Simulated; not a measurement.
Run report: WS, single-point calculation

- system: WS (4 atoms in the cell)
- method: DFT PBE+U, scalar-relativistic, plane waves, PAW, Ueff = 6.2 eV on W d, spin-polarised

The structure was built on a prototype by a generator; it need not be a known phase. It belongs to a series of runs on one base structure; here: exchange couplings about the order: antiferromagnetic, doubled cell, propagation vector (0, 1/2, 1/2). Figures and captions count atoms from 1; the log counts them from 0 in places.

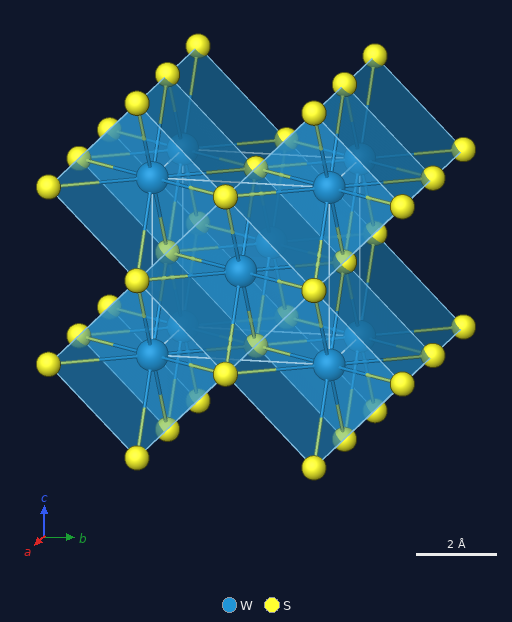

Fig. 1: The structure (polyhedral view of the reduced cell, seen slightly off an axis; polyhedra are completed across the faces of the cell). An atom can appear more than once, as a periodic image.

Input:
```yaml
crystal:
  lattice:
    - [3.2404427506, 0.0, 0.0]
    - [0.0, 3.2404427506, 3.2404427506]
    - [0.0, 0.0, 6.4808855012]
  atoms:
    - { symbol: W, position: [0.0, 0.0, 0.0], spin: 1.0 }
    - { symbol: S, position: [0.5, 0.5, 0.0] }
    - { symbol: W, position: [0.0, 0.0, 0.5], spin: -1.0 }
    - { symbol: S, position: [0.5, 0.5, 0.5] }
basis:
  ecutwfc: 420
kpoints:
  mp_grid: { grid: [12, 12, 6] }
hamiltonian:
  xc: pbe
  hubbard: { sites: [{ species: W, l: d, u_eff: 6.2 }] }
scf:
  occupations: { method: fermi_dirac, width: 0.05 }
output:
  forces: true
  stress: true
  eigenvalues: true
  populations: true
  eigenstates:
    nscf_kmesh: { grid: [8, 8, 8] }
    top_band: c40
    exchange_couplings: { magnetic: [{ species: W }] }
magnetization:
  spin_polarized: true
```

Launch command:
```bash
dft run input.yaml --threads 1 --pin off --max-ram 2560MiB --backend cpu --events-out ev --progress --plain --runs-dir out
```

What the program printed:
```
W: projections on atomic orbitals take those of the free atom [Kr 4d10 4f14] 5s2 5p6 5d4 6s2, of charge +0.00 (hamiltonian.pseudopotentials.projection_atoms); the dataset's partial waves leave at most 6.5e-5 of an orbital's norm unspanned inside its sphere
S: projections on atomic orbitals take those of the free atom [Ne] 3s2 3p4, of charge +0.00 (hamiltonian.pseudopotentials.projection_atoms); the dataset's partial waves leave at most 1.6e-7 of an orbital's norm unspanned inside its sphere
Engine: dft, x86_64-unknown-linux-gnu
Pseudopotentials: kind: paw
Pseudopotential: W, paw, valence charge 14, recommended cutoff 420 eV (normal), W.paw
Pseudopotential: S, paw, valence charge 6, recommended cutoff 420 eV (normal), S.paw
Functional definition: PBE
  parameter kappa = 0.804
  parameter beta = 0.06672455060314922
  exchange = pbe_x(kappa = kappa, mu = beta*pi^2/3)
  correlation = pbe_c(beta = beta)
Crystal: 4 atoms, lattice volume = 68.052 Å³
Basis set: ecut = 420 eV, 1347 PW (Γ), exchange–correlation on 48×64×90 points (8 copies of the dense FFT grid, shifted against one another)
Bands: 26, of which v1, the nominal top of the filled ones, is band 20 counted from 1 (19 counted from 0)
Symmetry: 16 space group operations
Space group: P4/mmm (ITA 123), of the structure as read, at distance tolerance 4.1e-5 Å
Magnetic group: BNS 123.349 (UNI 1009), of the structure as read, at distance tolerance 4.1e-5 Å
k-points: 112 of 864
Non-local potential: W, projectors of the file, l = 0: 3, l = 1: 2, l = 2: 2, l = 3: 1
Non-local potential: S, projectors of the file, l = 0: 2, l = 1: 2, l = 2: 2
PAW form: soft (Blöchl's): semilocal exchange-correlation on the pseudo side does not see the compensation charge
PAW one-centre angular grid: W, 590 points (default); XC on 64 Gauss nodes
PAW one-centre angular grid: S, 110 points (default); XC on 64 Gauss nodes
Initial density: superposition of atomic densities (chi_scale 0.1, normalization cell)
Starting moments: Σ|m| = 2 μB on 2 of 4 sites
Starting magnetic order: antiferromagnet; a translation exchanges its spin sublattices: spin-degenerate at every k-point
Initial wavefunctions: pseudopotential atomic-orbital guess
Functional: x = pbe(κ = 0.804, μ = 0.2195149727645171), c = pbe(β = 0.06672455060314922)
the translation (0, 0, 0.5) carries every atom to within crystal.symmetry.tolerance of an atom of its element with the starting moment reversed, but both spin channels are solved: the dense FFT box has an odd point count along it
SCF iter   1: F=—  HF=-22556.389790 eV  |F-HF|=—  |Δ(HF+E_count)|=         —  Δρ=2.92e-2 (↑2.92e-2 ↓2.92e-2)  dr2=1.45e0  dr2_m=3.13e-1  M=-0.000 μB ∫|m|=3.553 μB  β_m=1.00  ethr=3.10e-3  ⟨swp⟩=5.4  Hψ=25864  notcnv=0
preconditioner: auto → Kerker (q_TF=auto, 2.497 Å⁻¹)  [metal: Δε(μ)=0.001 eV  Ē_g=7.597 eV  σ=0.050 eV  W_gap=0.00  n_scr=18 (ndim 8)  ℏωp=22.1 eV  f_vac=0.000  D(μ)=2.82/eV (n_scr^D=18)]
spin=Collinear: Kerker preconditioning applied to the charge; magnetization (m = ρ↑ − ρ↓) channel mixes plain (no charge-response kernel on spin).
SCF iter   2: F=—  HF=-22557.415571 eV  |F-HF|=—  |Δ(HF+E_count)|=    1.03e0  Δρ=1.79e-2 (↑1.79e-2 ↓1.79e-2)  dr2=3.87e-1  dr2_m=1.26e-1  M=0.000 μB ∫|m|=4.753 μB  β_m=1.00  ethr=3.10e-3  ⟨swp⟩=2.4  Hψ=10467  notcnv=0  defer=40
SCF iter   3: F=—  HF=-22558.191512 eV  |F-HF|=—  |Δ(HF+E_count)|=   7.76e-1  Δρ=1.12e-2 (↑1.12e-2 ↓1.12e-2)  dr2=2.36e-2  dr2_m=6.62e-2  M=-0.000 μB ∫|m|=5.554 μB  β_m=1.00  ethr=9.66e-4  ⟨swp⟩=2.4  Hψ=10042  notcnv=0  defer=32
SCF iter   4: F=—  HF=-22558.839690 eV  |F-HF|=—  |Δ(HF+E_count)|=   6.48e-1  Δρ=7.65e-3 (↑7.65e-3 ↓7.64e-3)  dr2=1.73e-2  dr2_m=3.32e-2  M=0.000 μB ∫|m|=6.130 μB  β_m=1.00  ethr=5.90e-5  ⟨swp⟩=2.4  Hψ=13346  notcnv=0  defer=68
SCF iter   5: F=—  HF=-22559.316577 eV  |F-HF|=—  |Δ(HF+E_count)|=   4.77e-1  Δρ=6.30e-3 (↑6.30e-3 ↓6.29e-3)  dr2=2.38e-2  dr2_m=1.95e-2  M=0.000 μB ∫|m|=6.556 μB  β_m=1.00  ethr=4.33e-5  ⟨swp⟩=2.7  Hψ=11557  notcnv=0  defer=80
SCF iter   6: F=—  HF=-22559.704594 eV  |F-HF|=—  |Δ(HF+E_count)|=   3.88e-1  Δρ=8.15e-3 (↑8.15e-3 ↓8.14e-3)  dr2=1.16e-1  dr2_m=1.92e-2  M=0.000 μB ∫|m|=6.920 μB  β_m=1.00  ethr=4.33e-5  ⟨swp⟩=2.1  Hψ=11553  notcnv=0  defer=84
SCF iter   7: F=—  HF=-22559.975776 eV  |F-HF|=—  |Δ(HF+E_count)|=   2.71e-1  Δρ=6.96e-3 (↑6.96e-3 ↓6.96e-3)  dr2=1.01e-1  dr2_m=1.12e-2  M=0.000 μB ∫|m|=7.187 μB  β_m=1.00  ethr=4.33e-5  ⟨swp⟩=2.5  Hψ=11530  notcnv=0  defer=104
SCF iter   8: F=—  HF=-22560.177305 eV  |F-HF|=—  |Δ(HF+E_count)|=   2.02e-1  Δρ=6.09e-3 (↑6.09e-3 ↓6.09e-3)  dr2=8.55e-2  dr2_m=7.44e-3  M=0.000 μB ∫|m|=7.396 μB  β_m=0.30  ethr=4.33e-5  ⟨swp⟩=2.4  Hψ=10084  notcnv=0  defer=106
Mixer restart at iter 8: flushing history
spin-set hold released at iteration 8 (site moments contracting): the magnetisation degrees of freedom join the quasi-Newton model from the next iteration; the mixer history was flushed
SCF iter   9: F=—  HF=-22560.316412 eV  |F-HF|=—  |Δ(HF+E_count)|=   1.39e-1  Δρ=5.98e-3 (↑5.98e-3 ↓5.98e-3)  dr2=6.27e-2  dr2_m=1.03e-2  M=0.000 μB ∫|m|=7.524 μB  β_m=0.45  ethr=4.33e-5  ⟨swp⟩=2.4  Hψ=10181  notcnv=0  defer=116
SCF iter  10: F=—  HF=-22560.591229 eV  |F-HF|=—  |Δ(HF+E_count)|=   2.75e-1  Δρ=2.92e-3 (↑2.92e-3 ↓2.92e-3)  dr2=1.20e-2  dr2_m=2.85e-3  M=-0.000 μB ∫|m|=7.880 μB  β_m=0.67  ethr=4.33e-5  ⟨swp⟩=3.4  Hψ=14274  notcnv=0  defer=120
SCF iter  11: F=—  HF=-22560.611308 eV  |F-HF|=—  |Δ(HF+E_count)|=   2.01e-2  Δρ=6.56e-4 (↑6.56e-4 ↓6.56e-4)  dr2=7.40e-4  dr2_m=9.05e-5  M=0.000 μB ∫|m|=7.974 μB  β_m=0.84  ethr=2.99e-5  ⟨swp⟩=2.2  Hψ=12150  notcnv=0  defer=154
SCF iter  12: F=—  HF=-22560.611841 eV  |F-HF|=—  |Δ(HF+E_count)|=   5.33e-4  Δρ=1.79e-4 (↑1.79e-4 ↓1.79e-4)  dr2=7.96e-5  dr2_m=4.73e-6  M=0.000 μB ∫|m|=7.976 μB  β_m=0.92  ethr=1.85e-6  ⟨swp⟩=2.0  Hψ=8468  notcnv=0  defer=154
SCF iter  13: F=—  HF=-22560.611919 eV  |F-HF|=—  |Δ(HF+E_count)|=   7.78e-5  Δρ=5.03e-5 (↑5.03e-5 ↓5.03e-5)  dr2=6.02e-6  dr2_m=5.24e-7  M=0.000 μB ∫|m|=7.982 μB  β_m=0.96  ethr=1.99e-7  ⟨swp⟩=2.0  Hψ=9514  notcnv=0  defer=154
SCF iter  14: F=—  HF=-22560.611921 eV  |F-HF|=—  |Δ(HF+E_count)|=   2.03e-6  Δρ=1.53e-5 (↑1.53e-5 ↓1.53e-5)  dr2=4.25e-7  dr2_m=5.27e-8  M=-0.000 μB ∫|m|=7.982 μB  β_m=0.98  ethr=1.50e-8  ⟨swp⟩=2.7  Hψ=10068  notcnv=0  defer=154
SCF iter  15: F=-22560.611921 eV  HF=-22560.611921 eV  |F-HF|=2.83e-8  |Δ(HF+E_count)|=   3.50e-7  Δρ=4.29e-6 (↑4.28e-6 ↓4.29e-6)  dr2=2.51e-8  dr2_m=2.90e-9  M=0.000 μB ∫|m|=7.982 μB  ethr=2.50e-10  ⟨swp⟩=6.4  Hψ=25698  notcnv=0
SCF 1 converged in 15 iterations: F = -22560.611921 eV  dr2 = 2.51e-8
  greatest PAW one-centre occupation: 1.000 electrons in one spin orbital (limit 2), on the W atom at site 0 (counted from 0), in its partial waves of l = 0
Initial density: read from a saved state, or passed on in memory by an earlier SCF of this step, an earlier step, the calling program or the single point that the run made first
Starting moments: Σ|m| = 2 μB on 2 of 4 sites; this step starts from the density that it was given
Initial wavefunctions: those read from a saved state, or passed on in memory by an earlier step or the calling program
the translation (0, 0, 0.5) carries every atom to within crystal.symmetry.tolerance of an atom of its element with the starting moment reversed, but both spin channels are solved: the run starts from a saved state that isn't shown to keep it, or this solve from the single point that its walk made first
iter 1 solved again at ethr=6.28e-11 eV; its pass at ethr=2.50e-6 eV (dr2=2.51e-8 eV) is discarded
SCF iter   1: F=—  HF=-22560.611921 eV  |F-HF|=—  |Δ(HF+E_count)|=         —  Δρ=4.29e-6 (↑4.28e-6 ↓4.29e-6)  dr2=2.51e-8  dr2_m=2.90e-9  M=0.000 μB ∫|m|=7.982 μB  ethr=6.28e-11  ⟨swp⟩=1.0  Hψ=31945  notcnv=0
preconditioner: auto → Kerker (q_TF=auto, 2.497 Å⁻¹)  [metal: Δε(μ)=0.003 eV  Ē_g=8.961 eV  σ=0.050 eV  W_gap=0.02  n_scr=18 (ndim 8)  ℏωp=22.1 eV  f_vac=0.000  D(μ)=1.00/eV (n_scr^D=4)]
spin=Collinear: Kerker preconditioning applied to the charge; magnetization (m = ρ↑ − ρ↓) channel mixes plain (no charge-response kernel on spin).
SCF iter   2: F=—  HF=-22560.611921 eV  |F-HF|=—  |Δ(HF+E_count)|=   5.82e-7  Δρ=2.78e-5 (↑2.35e-5 ↓2.78e-5)  dr2=3.94e-6  dr2_m=8.27e-8  M=0.000 μB ∫|m|=7.982 μB  ethr=2.50e-6  ⟨swp⟩=1.0  Hψ=24014  notcnv=0
SCF iter   3: F=-22560.611921 eV  HF=-22560.611921 eV  |F-HF|=2.76e-9  |Δ(HF+E_count)|=   6.32e-7  Δρ=1.24e-6 (↑1.24e-6 ↓1.08e-6)  dr2=5.16e-9  dr2_m=4.32e-10  M=0.000 μB ∫|m|=7.982 μB  ethr=2.50e-10  ⟨swp⟩=1.1  Hψ=12557  notcnv=0
an SCF along what the orbitals of the run's state read of its open shells (or to have them read: on a GPU, or by another smearing), with the run's symmetry operations kept, reached no lower state that the run goes on to. This is no proof of a minimum
NSCF: frozen V_eff on 75 k-points
Exchange couplings: 0 of 2 parts done
Exchange couplings: 1 of 2 parts done
Exchange couplings: 0 of 6 parts done
Exchange couplings: 1 of 6 parts done
Exchange couplings: 2 of 6 parts done
Exchange couplings: 3 of 6 parts done
Exchange couplings: 4 of 6 parts done
Exchange couplings: 5 of 6 parts done
SCF converged after 15 iterations
Magnetization: 0.0000 μB (20.0000 up, 20.0000 down)
Absolute magnetization: 7.9772 μB (∫|ρ↑−ρ↓|, with the PAW one-centre terms)
Spin contamination: 3.9641 ħ² per cell (⟨S²⟩ above its minimum at these occupations)
Per-site moments (μB) at R_I (Å): [(2.9380926162333765, 1.1576011183805979), (-2.1788998958406454e-8, 1.1576011183805979), (-2.9380925310180905, 1.1576011183805979), (-2.178899932838809e-8, 1.1576011183805979)]
Free energy (F): -22560.611921 eV
Harris-Foulkes:  -22560.611921 eV  (|F-HF|=2.83e-8)
Internal energy: -22560.603426 eV  (E = F + TS)
E sigma→0 (E₀):  -22560.607674 eV
Entropy (-TS):   -0.008495 eV (-2.124 meV/atom)
Fermi energy:    15.441105 eV
--- Per-component energies (eV) ---
  E_band       = -277.058672
  E_kinetic    = 1123.032962
  E_local      = -1819.898233  (includes V_loc(G=0)·N_el)
  E_nonlocal   = 67.637190
  E_hartree    = 643.687998
  E_xc         = -728.052273
  E_vxc        = -652.663714  (∫ρ·V_xc dr)
  E_hubbard    = 6.417566  (on-site DFT+U / exact-exchange correction)
  E_vhub       = -17.027129  (the Hubbard potential's part of the band-sum identity)
  E_paw        = -18329.649002  (= ΣΔE_a)
  E_vpaw       = -265.516873  (= ΣTr[D̂ρ^β])
  E_aug_tail   = -0.000118  (compensation charges beyond the density's cutoff)
  E_ewald      = -3523.779517
  E_smearing   = -0.008495  (= −TS)
  E_closure    = 0.000000  (closes the sum)
  Σ components = -22560.611921   (vs F -22560.611921, Δ=0.00e0)
--- Forces (eV/Å), atoms counted from 1 ---
  atom   1  W     -0.00000000     0.00000000     0.00000000
  atom   2  S     -0.00000000     0.00000000     0.00000000
  atom   3  W     -0.00000000    -0.00000000     0.00000000
  atom   4  S     -0.00000000    -0.00000000     0.00000000
  max |Σ_I F_I| component: 4.34e-30 eV/Å
--- Stress (GPa, compression-positive) ---
       10.213570       0.000000       0.000000
        0.000000       6.916710       0.000000
       -0.000000       0.000000       6.916710
  P = ⅓ Tr σ = 8.0157 GPa (80.157 kbar)
--- Band table (eV; the first three rows and the last of 224) ---
  k-point 0 ↑: bands = ["-59.0649", "-57.6097", "-23.6337", "-23.6337", "-23.5240", "-21.6555", "-21.6555", "-21.5246", "-0.2259", "1.7149", "9.0142", "9.4852", "9.4852", "10.4887", "12.5473", "12.5473", "12.9144", "12.9144", "12.9316", "13.6821", "14.0262", "14.3890", "16.1594", "19.4870", "19.4870", "19.6018"]
  k-point 1 ↑: bands = ["-59.0657", "-57.6088", "-23.6333", "-23.6313", "-23.5238", "-21.6586", "-21.6584", "-21.5247", "-0.0722", "1.6474", "8.5540", "9.3509", "9.7522", "10.5613", "11.8792", "11.9221", "12.5598", "13.0535", "13.2163", "13.9347", "14.5924", "15.0547", "17.0920", "19.4345", "19.6134", "19.7597"]
  k-point 2 ↑: bands = ["-59.0675", "-57.6068", "-23.6324", "-23.6264", "-23.5235", "-21.6647", "-21.6644", "-21.5248", "0.3393", "1.3976", "8.0889", "9.1404", "9.9233", "10.6572", "10.8015", "11.2994", "12.5851", "13.1565", "13.3264", "14.0394", "15.7027", "16.4636", "18.2739", "19.2690", "19.3306", "19.3777"]
  k-point 111 ↓: bands = ["-59.0522", "-57.6112", "-23.7034", "-23.6193", "-23.6193", "-21.6916", "-21.6387", "-21.6387", "1.6179", "1.6179", "9.4142", "9.5077", "9.5077", "9.5533", "10.1778", "11.5103", "12.3561", "12.5148", "12.5148", "13.8672", "14.1534", "16.0504", "18.4560", "18.5273", "18.5699", "18.5699"]
Occupation matrices written to [file]
--- Löwdin populations: 4 sites ---
  site symbol       q [e]    m [muB]
     0      W     13.4403     3.9407
     1      S      6.3873     0.0000
     2      W     13.4403    -3.9407
     3      S      6.3873     0.0000
  spilling = 0.008624 (of n_electrons = 40.000000)
```

File populations.tsv:
```
# site	symbol	l	j	q_up	q_dn
# orbitals = lowdin
# n_electrons = 40.000000
# spilling = 0.008624
# projection_atom_W: [Kr 4d10 4f14] 5s2 5p6 5d4 6s2
# projection_atom_S: [Ne] 3s2 3p4
0	W	0_5S	-	0.994460	0.994833
0	W	0_6S	-	0.390728	0.241739
0	W	1_5P	-	2.997597	2.998178
0	W	2_5D	-	4.307715	0.515029
1	S	0_3S	-	0.919380	0.919380
1	S	1_3P	-	2.274245	2.274245
2	W	0_5S	-	0.994833	0.994460
2	W	0_6S	-	0.241739	0.390728
2	W	1_5P	-	2.998178	2.997597
2	W	2_5D	-	0.515029	4.307715
3	S	0_3S	-	0.919380	0.919380
3	S	1_3P	-	2.274245	2.274245
```

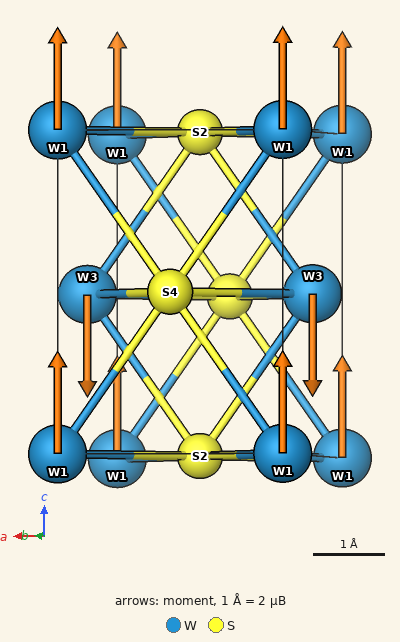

Fig. 2: Magnetic moments of the sites as orange arrows (ball-and-stick view of the reduced cell, seen at an oblique angle; atoms are numbered from 1 in the order of the input); small moments hardly show. The run is collinear, so the axis drawn is arbitrary. Site moments: W1 (2.94 μB); W3 (−2.94 μB). They are counted near the atoms and needn't add up to the moment of the cell.

Summary:

- outcome: converged
- space group (tolerance 0.01 Å): Pm-3m (221)
- electrons treated: 40
- free energy: −22560.6119 eV
- Fermi energy: 15.441 eV
- gap on the k-point mesh: none (metallic)
- net moment of the cell: 0.00 μB
- integrated absolute moment: 7.98 μB
- pressure: 8.02 GPa
- largest force (length of the vector): under 0.001 eV/Å
- hardware: 1 thread of AMD EPYC (Zen 3), 189 GiB of memory available, shared host
- wall time: 21 min
- peak memory: 1.2 GiB

Notes:

The electronic state found may not be the lowest one. Spin–orbit coupling is left out, which matters for W. The cell is under a pressure of 8.0 GPa at this level, so it is not at its equilibrium volume.
